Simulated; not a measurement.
## CH$_{4}$B: single-point calculation

The run: single-point calculation of CH$_{4}$B, multiplicity 2. Method and program: PBE/def2-SVP, UKS.

The geometry was optimised with B3LYP/def2-SVP.

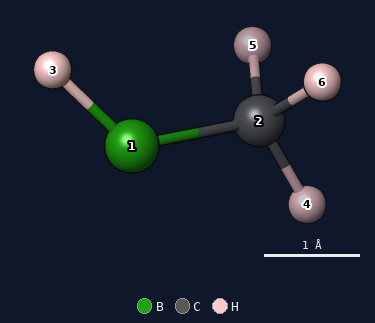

*The structure (ball-and-stick view, seen at an oblique angle; atoms are numbered from 1 in the order of the input).*

Bond lengths as drawn: B–C 1.54 Å, B–H 1.21 Å and C–H 1.10 to 1.11 Å.

The input:
```yaml
crystal:
  periodic: [false, false, false]
  atoms:
    - {symbol: B, position_ang: [0.636692, 0.462048, 0.027200]}
    - {symbol: C, position_ang: [1.578437, -0.309174, -0.923215]}
    - {symbol: H, position_ang: [0.825304, 0.770592, 1.179583]}
    - {symbol: H, position_ang: [1.308480, -0.290902, -1.990530]}
    - {symbol: H, position_ang: [2.641543, -0.027294, -0.803969]}
    - {symbol: H, position_ang: [1.507544, -1.366770, -0.586969]}
basis:
  gaussian:
    orbitals: def2-SVP
magnetization:
  spin_polarized: true
  initial_magnetization: 1
hamiltonian:
  xc: {name: PBE}
```

Run as:
```bash
dft run molecule.yaml --threads 1 --pin off --max-ram 3480MiB --events-out events.jsonl --progress --plain --runs-dir runs
```

What the program printed:
```
Functional definition: PBE
  name "PBE"
  parameter kappa = 0.804
  parameter beta = 0.06672455060314922
  exchange = pbe_x(kappa = kappa, mu = beta*pi^2/3)
  correlation = pbe_c(beta = beta)
544 factors; their error is unknown
mean field evaluation 1: about -1765.6816 eV, gradient 3.4e1 eV
mean field evaluation 2: about -1759.1030 eV, gradient 4.6e1 eV
mean field evaluation 4: about -1771.6604 eV, gradient 1.1e0 eV
mean field evaluation 8: about -1771.6533 eV, gradient 1.8e-2 eV
mean field evaluation 16: about -1770.2322 eV, gradient 3.8e0 eV
mean field -1771.65332092 eV, -65.1070586741 hartree, gradient 2.4e-5 eV, S^2 0.751492; 0 other end points of the search recorded, 0 dependent functions left out
reference -1771.65335019 eV, -65.1070597496 hartree; 8, 7 occupied and 40, 41 virtual orbitals, 544 factors
Total energy: -1771.65335019 eV, -65.1070597496 hartree
```

Results in brief:

```tsv
quantity	value
outcome	converged
total energy	−65.107060 hartree
basis functions	48
⟨S²⟩	0.751
SCF solution under orbital rotations	stable
hardware	1 thread of Arm Neoverse V1, 24 GiB of memory available, shared host
wall time	0.95 s
peak memory	0.093 GiB
```
